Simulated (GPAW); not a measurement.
**Work function of 2H-CrSe2 monolayer at several levels**

Wanted: work functions and dipole of 2H-CrSe2 monolayer, with the cost of each level. Where a layer proves gapped, the work function hangs on where the smearing puts the Fermi level, and the band edges take its place.

Method: GPAW, PAW setups; layer in a repeated cell with vacuum, relaxation of atoms and in-plane cell, in the first sound run; inputs show where later runs differ, in GPAW 26.7.0.

## (1) Starting point

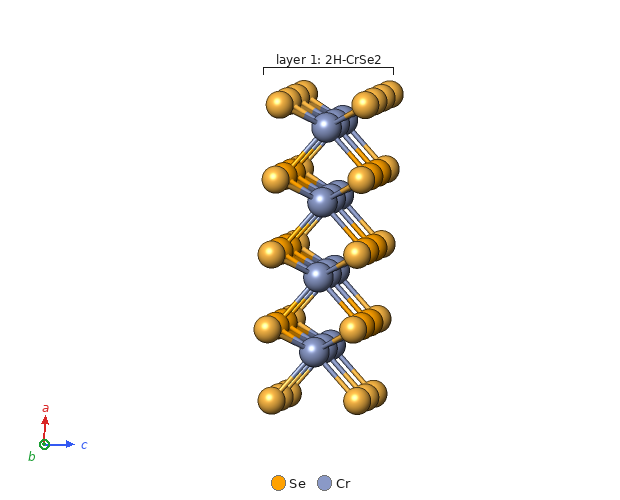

Start, viewed from the side, with the c axis across the page; selenium orange, chromium light blue. 3×2×1 cells are drawn. Some periodic images of atoms are drawn too.

The cell holds 3 atoms: 2 Se and 1 Cr. Cell: a = 3.210 Å, b = 3.210 Å, c = 17.269 Å, α = 90.0°, β = 90.0°, γ = 120.0°. Vacuum lies along c.

## (2) Relaxation

The atoms are relaxed first, since the surface dipole, and with it the work function, follows the positions of the outer layers.

The input, run.py:

```python
import json
import numpy as np
from ase import Atoms
from ase.filters import FrechetCellFilter
from ase.optimize import BFGS
from gpaw import GPAW, PW

slab = Atoms(
    ['Se', 'Cr', 'Se'],
    positions=[
        [-0.00000, 1.85329, 7.00000],
        [0.00000, 0.00000, 8.63436],
        [-0.00000, 1.85329, 10.26873]],
    cell=[[3.21, 0.0, 0.0], [-1.605, 2.77994, 0.0], [0.0, 0.0, 17.2687]],
    pbc=[True, True, True])

slab.calc = GPAW(mode=PW(600), xc='PBE', kpts={'size': (12, 12, 1), 'gamma': True},
                 occupations={'name': 'fermi-dirac', 'width': 0.05}, nbands='160%',
                 convergence={'density': 1e-05}, maxiter=200,
                 symmetry={'tolerance': 1e-3}, txt='slab.txt')
result = {}
# The in-plane cell is free; stress needs a cell that repeats along all three vectors
path = []
opt = BFGS(FrechetCellFilter(slab, mask=[1, 1, 0, 0, 0, 1]), maxstep=0.2)
opt.attach(lambda: path.append((slab.get_potential_energy(), slab.positions.tolist(), slab.get_forces().tolist())))
result['relaxed'] = bool(opt.run(fmax=0.02, steps=45))
result['path'] = path
result['cell'] = slab.cell.tolist()
print('in-plane lattice', slab.cell.cellpar().round(4)[[0, 1, 5]])
energy = slab.get_potential_energy()
fermi = slab.calc.get_fermi_level()
v = slab.calc.get_electrostatic_potential().mean((0, 1)) - fermi
n = slab.calc.get_pseudo_density().mean((0, 1))
L = slab.cell[2, 2]
z = np.arange(len(v)) * L / len(v)
low, high = slab.positions[:, 2].min(), slab.positions[:, 2].max()
below, above = np.interp([low - 4.8, high + 4.8], z, v)
slopes = [np.interp(x, z, np.gradient(v, z)) for x in (low - 4.8, high + 4.8)]
eps = np.array([[slab.calc.get_eigenvalues(k, s) for k in range(len(slab.calc.get_ibz_k_points()))]
                for s in range(slab.calc.get_number_of_spins())]) - fermi
top, bottom = eps[eps < 0].max(), eps[eps > 0].min()
dipole = slab.get_dipole_moment()[2]
print(f'energy {energy:.4f} eV, Fermi level {fermi:.4f} eV, dipole {dipole:.5f} e A')
print(f'potential 4.8 A off the faces, from the Fermi level: lower {below:.4f} eV, upper {above:.4f} eV')
print(f'slope of the potential there: lower {slopes[0]:.5f}, upper {slopes[1]:.5f} eV/A')
print(f'nearest levels on the mesh: {top:.4f} and {bottom:.4f} eV')
print('magnetic moment', round(slab.get_magnetic_moment(), 3))
result.update(energy=energy, fermi=fermi, dipole=dipole, below=below, above=above, slopes=slopes, edges=[top, bottom],
              z=z.tolist(), v=v.tolist(), n=n.tolist(), positions=slab.positions.tolist(),
              forces=slab.get_forces(apply_constraint=False).tolist(), moments=slab.get_magnetic_moments().tolist())
json.dump(result, open('result.json', 'w'))
```

Started as:

```console
OMP_NUM_THREADS=1 OPENBLAS_NUM_THREADS=1 python run.py
```

The log of the run:

```text
Step          Energy          fmax
BFGS:    0      -17.767206        0.841483
BFGS:    1      -17.786959        0.672825
BFGS:    2      -17.817400        0.139544
BFGS:    3      -17.818123        0.097375
BFGS:    4      -17.818698        0.067905
BFGS:    5      -17.819821        0.047067
BFGS:    6      -17.820074        0.018846
in-plane lattice [  3.2102   3.2102 120.    ]
energy -17.8201 eV, Fermi level -0.3168 eV, dipole 0.00050 e A
potential 4.8 A off the faces, from the Fermi level: lower 4.9027 eV, upper 4.9013 eV
slope of the potential there: lower 0.00012, upper 0.00051 eV/A
nearest levels on the mesh: -0.3716 and 0.3703 eV
magnetic moment 0.0
```

Wall time 2.8 min (1 thread of Arm Neoverse V2, shared host); peak memory 0.32 GiB.

This run has no spin polarisation, although Cr can carry a moment.

Numbers from this step:

- dipole along the normal: 4.97e-4 e·Å
- levels nearest the Fermi level on the mesh: -0.3716, 0.3703 eV from the Fermi level

Table of electrostatic potential energy of an electron (without an applied field's), less the Fermi level, planar mean by z:

```tsv
z (Å)	electrostatic potential energy of an electron (without an applied field's), less the Fermi level, planar mean (eV)
0	4.90
1	4.90
2	4.90
3	4.90
4	4.90
5	4.78
6	2.44
7	-21.6
8	-5.37
9	-9.35
10	-18.2
11	-0.510
12	4.62
13	4.89
14	4.90
15	4.90
16	4.90
17	4.90
```

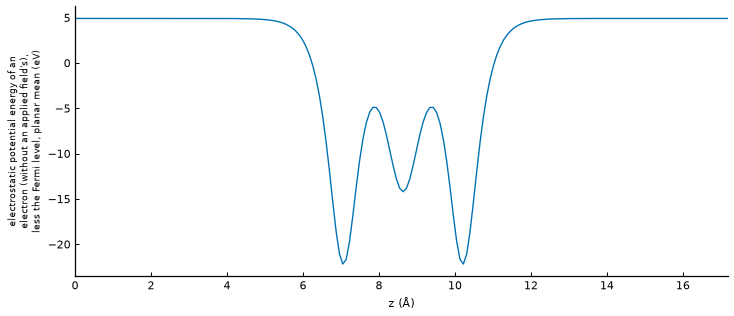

Electrostatic potential energy of an electron (without an applied field's), less the Fermi level, planar mean, plotted against z.

The pseudo valence density, planar mean oscillates, so the rows of the table below give means over windows of 0.97 Å about each position, cut where the curve ends. Its maxima inside the range that stand out by 2 % of the span (Å: e/Å³): 6.70: 0.402, 7.58: 0.473, 8.63: 0.545, 9.69: 0.473, 10.57: 0.402. Its minima: 7.05: 0.219, 8.11: 0.393, 9.16: 0.393, 10.22: 0.219.

The pseudo valence density, planar mean by z; means over each step:

```tsv
z (Å)	pseudo valence density, planar mean (e/Å³)
2.43	5.2e-6
3.40	7.9e-5
4.37	0.00135
5.34	0.0236
6.31	0.246
7.28	0.369
8.25	0.451
9.21	0.437
10.19	0.353
11.16	0.184
12.12	0.0134
13.10	7.7e-4
14.07	4.6e-5
```

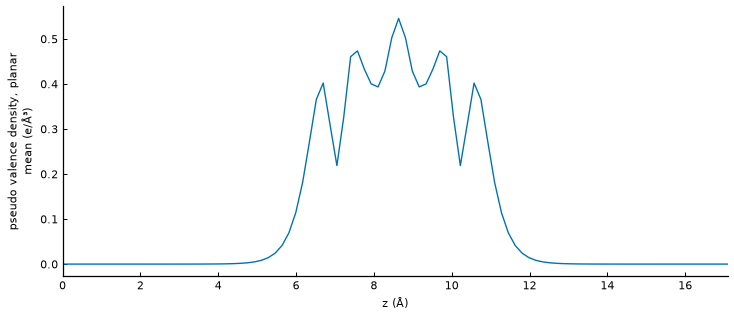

Pseudo valence density, planar mean, plotted against z.

The relaxation lowered the energy of the cell by 0.0529 eV (energies extrapolated to zero smearing; the optimiser's log prints free energies). The largest force left on a free atom is 0.019 eV/Å.

## (3) The slab's potential

With the geometry fixed, the planar mean of the potential gives the vacuum level on each side.

This step: GPAW, PAW setups; slab in vacuum (GPAW 26.7.0).

The cell differs from the one that the last finished run ended in (c 17.269 → 17.149 Å).

Edit run.py of step 2 so:

```diff
@@ -3,4 +3,2 @@
 from ase import Atoms
-from ase.filters import FrechetCellFilter
-from ase.optimize import BFGS
 from gpaw import GPAW, PW
@@ -10,21 +8,14 @@
     positions=[
-        [-0.00000, 1.85329, 7.00000],
-        [0.00000, 0.00000, 8.63436],
-        [-0.00000, 1.85329, 10.26873]],
-    cell=[[3.21, 0.0, 0.0], [-1.605, 2.77994, 0.0], [0.0, 0.0, 17.2687]],
-    pbc=[True, True, True])
+        [-0.00000, 1.85339, 7.00000],
+        [-0.00000, -0.00000, 8.57473],
+        [-0.00000, 1.85339, 10.14948]],
+    cell=[[3.21017, -0.0, 0.0], [-1.60508, 2.78008, 0.0], [0.0, 0.0, 17.1495]],
+    pbc=[True, True, False])
 
-slab.calc = GPAW(mode=PW(600), xc='PBE', kpts={'size': (12, 12, 1), 'gamma': True},
+slab.calc = GPAW(mode=PW(400), xc='PBE', kpts={'size': (12, 12, 1), 'gamma': True},
                  occupations={'name': 'fermi-dirac', 'width': 0.05}, nbands='160%',
                  convergence={'density': 1e-05}, maxiter=200,
+                 poissonsolver={'dipolelayer': 'xy'},
                  symmetry={'tolerance': 1e-3}, txt='slab.txt')
 result = {}
-# The in-plane cell is free; stress needs a cell that repeats along all three vectors
-path = []
-opt = BFGS(FrechetCellFilter(slab, mask=[1, 1, 0, 0, 0, 1]), maxstep=0.2)
-opt.attach(lambda: path.append((slab.get_potential_energy(), slab.positions.tolist(), slab.get_forces().tolist())))
-result['relaxed'] = bool(opt.run(fmax=0.02, steps=45))
-result['path'] = path
-result['cell'] = slab.cell.tolist()
-print('in-plane lattice', slab.cell.cellpar().round(4)[[0, 1, 5]])
 energy = slab.get_potential_energy()
```

The log of the run:

```text
energy -17.7679 eV, Fermi level -0.2849 eV, dipole 0.00002 e A
potential 4.8 A off the faces, from the Fermi level: lower 4.9001 eV, upper 4.9051 eV
slope of the potential there: lower -0.00023, upper 0.00023 eV/A
nearest levels on the mesh: -0.3715 and 0.3703 eV
magnetic moment 0.0
```

The job ended after 16 s (1 thread; peak memory 0.17 GiB).

Numbers from this step:

```
dipole along the normal                    : 2.28e-5 e·Å
levels nearest the Fermi level on the mesh : -0.3715, 0.3703 eV from the Fermi level
upper work function                        : 4.905 eV
lower work function                        : 4.900 eV
upper ionisation energy                    : 5.277 eV
```

Table of electrostatic potential energy of an electron (without an applied field's), less the Fermi level, planar mean by z:

```tsv
z (Å)	electrostatic potential energy of an electron (without an applied field's), less the Fermi level, planar mean (eV)
0	4.90
2	4.90
4	4.89
6	1.97
8	-5.99
10	-19.9
12	4.67
14	4.90
16	4.91
```

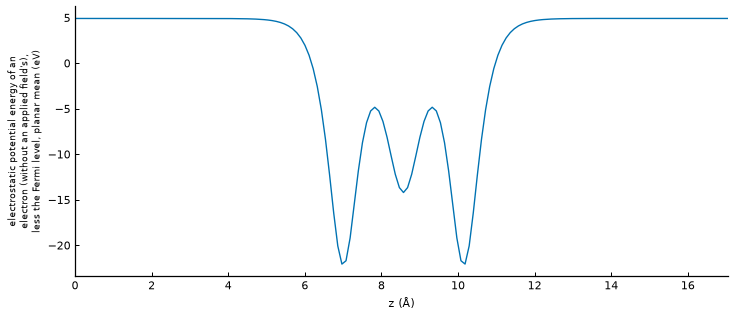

Electrostatic potential energy of an electron (without an applied field's), less the Fermi level, planar mean, plotted against z.

The pseudo valence density, planar mean oscillates, so the rows of the table below give means over windows of 1 Å about each position, cut where the curve ends. Its maxima inside the range that stand out by 2 % of the span (Å: e/Å³): 6.6: 0.401, 7.5: 0.476, 8.6: 0.545, 9.6: 0.476, 10.5: 0.401. Its minima: 7.1: 0.249, 7.9: 0.394, 9.2: 0.394, 10.1: 0.249.

Pseudo valence density, planar mean against z; means over each step:

```tsv
z (Å)	pseudo valence density, planar mean (e/Å³)
3	3.2e-5
4	5.5e-4
5	0.0111
6	0.167
7	0.352
8	0.440
9	0.449
10	0.363
11	0.216
12	0.0175
13	8.8e-4
14	4.8e-5
```

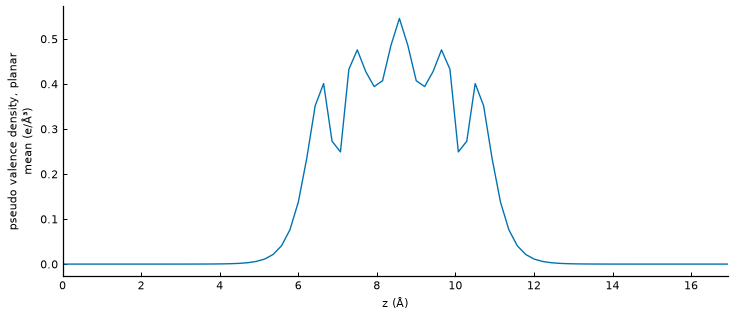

Pseudo valence density, planar mean, plotted against z.

The layer is gapped, so the Fermi level lies somewhere inside the gap, set by smearing and numerics, and these work functions are no property of the material; the band edges below the vacuum level are. The potential is flat to 2.3e-4 eV/Å where it is read, so the vacuum is wide enough.

## (4) Self-consistent run: xc = "revPBE"

The same geometry under revPBE, to see how far the functional moves the levels against the vacuum.

Edit run.py of step 3 so:

```diff
@@ -14,3 +14,3 @@
 
-slab.calc = GPAW(mode=PW(400), xc='PBE', kpts={'size': (12, 12, 1), 'gamma': True},
+slab.calc = GPAW(mode=PW(400), xc='revPBE', kpts={'size': (12, 12, 1), 'gamma': True},
                  occupations={'name': 'fermi-dirac', 'width': 0.05}, nbands='160%',
```

The log of the run:

```text
energy -16.7351 eV, Fermi level -0.1901 eV, dipole 0.00002 e A
potential 4.8 A off the faces, from the Fermi level: lower 4.7941 eV, upper 4.7991 eV
slope of the potential there: lower -0.00025, upper 0.00025 eV/A
nearest levels on the mesh: -0.3706 and 0.3698 eV
magnetic moment 0.0
```

Run time: 15 s. Hardware: 1 thread; peak memory 0.17 GiB.

Numbers from this step:

| Quantity | Value |
| --- | --- |
| dipole along the normal | 2.22e-5 e·Å |
| levels nearest the Fermi level on the mesh | -0.3706, 0.3698 eV from the Fermi level |
| upper work function | 4.799 eV |
| lower work function | 4.794 eV |
| upper ionisation energy | 5.170 eV |

Table of electrostatic potential energy of an electron (without an applied field's), less the Fermi level, planar mean by z:

```tsv
z (Å)	electrostatic potential energy of an electron (without an applied field's), less the Fermi level, planar mean (eV)
0	4.80
1	4.79
2	4.79
3	4.79
4	4.79
5	4.64
6	1.89
7	-22.0
8	-6.07
9	-8.28
10	-20.0
11	0.245
12	4.57
13	4.79
14	4.80
15	4.80
16	4.80
17	4.80
```

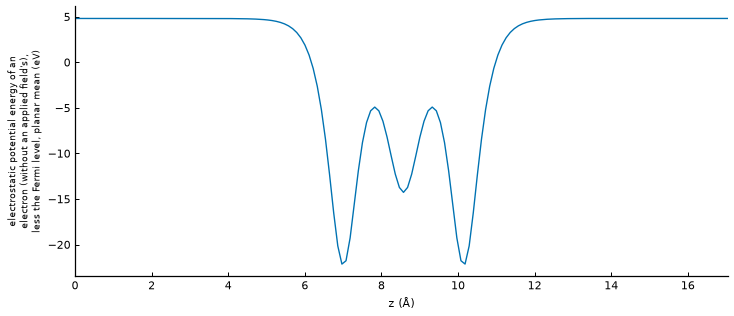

Electrostatic potential energy of an electron (without an applied field's), less the Fermi level, planar mean against z.

The pseudo valence density, planar mean oscillates, so the rows of the table below give means over windows of 1 Å about each position, cut where the curve ends. Its maxima inside the range that stand out by 2 % of the span (Å: e/Å³): 6.6: 0.400, 7.5: 0.475, 8.6: 0.546, 9.6: 0.475, 10.5: 0.400. Its minima: 7.1: 0.249, 7.9: 0.394, 9.2: 0.394, 10.1: 0.249.

Pseudo valence density, planar mean against z; means over each step:

```tsv
z (Å)	pseudo valence density, planar mean (e/Å³)
3	3.4e-5
4	5.4e-4
5	0.0110
6	0.167
7	0.352
8	0.440
9	0.449
10	0.363
11	0.216
12	0.0173
13	8.7e-4
14	4.9e-5
```

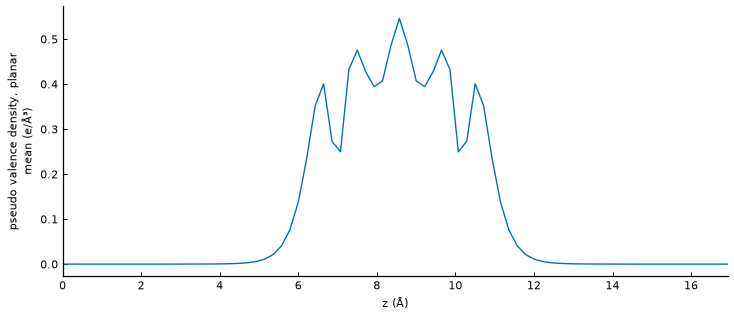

Pseudo valence density, planar mean, plotted against z.

Force by atom:

```tsv
atom	x (eV/Å)	y (eV/Å)	z (eV/Å)	size
Se1	0.000	0.000	-0.158	0.158
Cr2	0.000	0.000	0.000	0.000
Se3	0.000	0.000	0.158	0.158
```

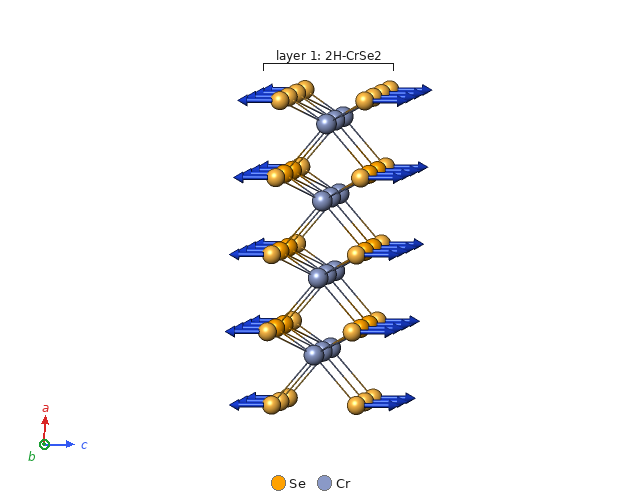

Force as arrows, the longest 0.158 eV/Å. 3×2×1 cells are drawn. Some periodic images of atoms are drawn too.

The highest filled level lies 0.371 eV under the Fermi level, so the ionisation energy from the upper face is 4.799 + 0.371 = 5.170 eV, against 5.277 eV in the base run.

## (5) OptPBE vdW: xc = "optPBE-vdW"

The same geometry under optPBE-vdW, to see how far the functional moves the levels against the vacuum (the van der Waals functionals take revPBE setups).

Edit run.py of step 4 so:

```diff
@@ -14,3 +14,3 @@
 
-slab.calc = GPAW(mode=PW(400), xc='revPBE', kpts={'size': (12, 12, 1), 'gamma': True},
+slab.calc = GPAW(mode=PW(400), xc='optPBE-vdW', kpts={'size': (12, 12, 1), 'gamma': True},
                  occupations={'name': 'fermi-dirac', 'width': 0.05}, nbands='160%',
```

The log of the run:

```text
energy -49.6092 eV, Fermi level -0.4588 eV, dipole 0.00002 e A
potential 4.8 A off the faces, from the Fermi level: lower 5.1412 eV, upper 5.1462 eV
slope of the potential there: lower -0.00030, upper 0.00031 eV/A
nearest levels on the mesh: -0.3678 and 0.3658 eV
magnetic moment 0.0
```

Wall time 21 s (1 thread); peak memory 0.27 GiB.

This step gave:

| Quantity | Value |
| --- | --- |
| dipole along the normal | 2.33e-5 e·Å |
| levels nearest the Fermi level on the mesh | -0.3678, 0.3658 eV from the Fermi level |
| upper work function | 5.146 eV |
| lower work function | 5.141 eV |
| upper ionisation energy | 5.514 eV |

The highest filled level lies 0.368 eV under the Fermi level, so the ionisation energy from the upper face is 5.146 + 0.368 = 5.514 eV, against 5.277 eV in the base run.

## (6) Self-consistent run: xc = "LDA"

The same geometry under LDA, to see how far the functional moves the levels against the vacuum.

Edit run.py of step 5 so:

```diff
@@ -14,3 +14,3 @@
 
-slab.calc = GPAW(mode=PW(400), xc='optPBE-vdW', kpts={'size': (12, 12, 1), 'gamma': True},
+slab.calc = GPAW(mode=PW(400), xc='LDA', kpts={'size': (12, 12, 1), 'gamma': True},
                  occupations={'name': 'fermi-dirac', 'width': 0.05}, nbands='160%',
```

The log of the run:

```text
energy -20.2364 eV, Fermi level -0.5742 eV, dipole 0.00003 e A
potential 4.8 A off the faces, from the Fermi level: lower 5.1763 eV, upper 5.1813 eV
slope of the potential there: lower -0.00021, upper 0.00021 eV/A
nearest levels on the mesh: -0.3740 and 0.3716 eV
magnetic moment 0.0
```

Run time: 21 s. Hardware: 1 thread; peak memory 0.16 GiB.

Numbers from this step:

```yaml
dipole_along_the_normal: 2.59e-5 e·Å
levels_nearest_the_fermi_level_on_the_mesh: -0.3740, 0.3716 eV from the Fermi level
upper_work_function: 5.181 eV
lower_work_function: 5.176 eV
upper_ionisation_energy: 5.555 eV
```

The highest filled level lies 0.374 eV under the Fermi level, so the ionisation energy from the upper face is 5.181 + 0.374 = 5.555 eV, against 5.277 eV in the base run.

## (7) Self-consistent run: xc = "RPBE"

The same geometry under RPBE, to see how far the functional moves the levels against the vacuum.

Edit run.py of step 6 so:

```diff
@@ -14,3 +14,3 @@
 
-slab.calc = GPAW(mode=PW(400), xc='LDA', kpts={'size': (12, 12, 1), 'gamma': True},
+slab.calc = GPAW(mode=PW(400), xc='RPBE', kpts={'size': (12, 12, 1), 'gamma': True},
                  occupations={'name': 'fermi-dirac', 'width': 0.05}, nbands='160%',
```

The log of the run:

```text
energy -16.5385 eV, Fermi level -0.1789 eV, dipole 0.00002 e A
potential 4.8 A off the faces, from the Fermi level: lower 4.7925 eV, upper 4.7974 eV
slope of the potential there: lower -0.00026, upper 0.00026 eV/A
nearest levels on the mesh: -0.3702 and 0.3696 eV
magnetic moment 0.0
```

Elapsed: 15 s, on 1 thread; peak memory 0.17 GiB.

This step gave:

| Item | Value |
| --- | --- |
| dipole along the normal | 2.20e-5 e·Å |
| levels nearest the Fermi level on the mesh | -0.3702, 0.3696 eV from the Fermi level |
| upper work function | 4.797 eV |
| lower work function | 4.792 eV |
| upper ionisation energy | 5.168 eV |

Table of electrostatic potential energy of an electron (without an applied field's), less the Fermi level, planar mean by z:

```tsv
z (Å)	electrostatic potential energy of an electron (without an applied field's), less the Fermi level, planar mean (eV)
0	4.80
1	4.79
2	4.79
3	4.79
4	4.78
5	4.63
6	1.87
7	-22.1
8	-6.09
9	-8.31
10	-20.0
11	0.222
12	4.56
13	4.78
14	4.80
15	4.80
16	4.80
17	4.80
```

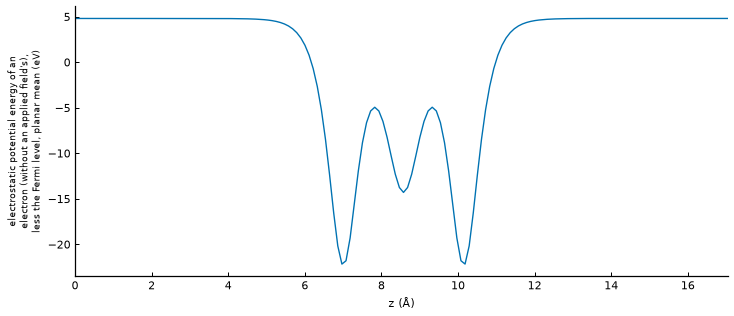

Electrostatic potential energy of an electron (without an applied field's), less the Fermi level, planar mean, plotted against z.

The highest filled level lies 0.370 eV under the Fermi level, so the ionisation energy from the upper face is 4.797 + 0.370 = 5.168 eV, against 5.277 eV in the base run.

(Part 1 of 2 ends here.)

[Logs are printed without paths, hosts, clocks, repeated set-up lines and the standing remarks that a program may print on its own settings, such as how far it seeks lower states.]

[Hosts, paths, dates, database ids (printed as entryN), source tags and the programs' standing remarks are cut or masked in the printed files.]
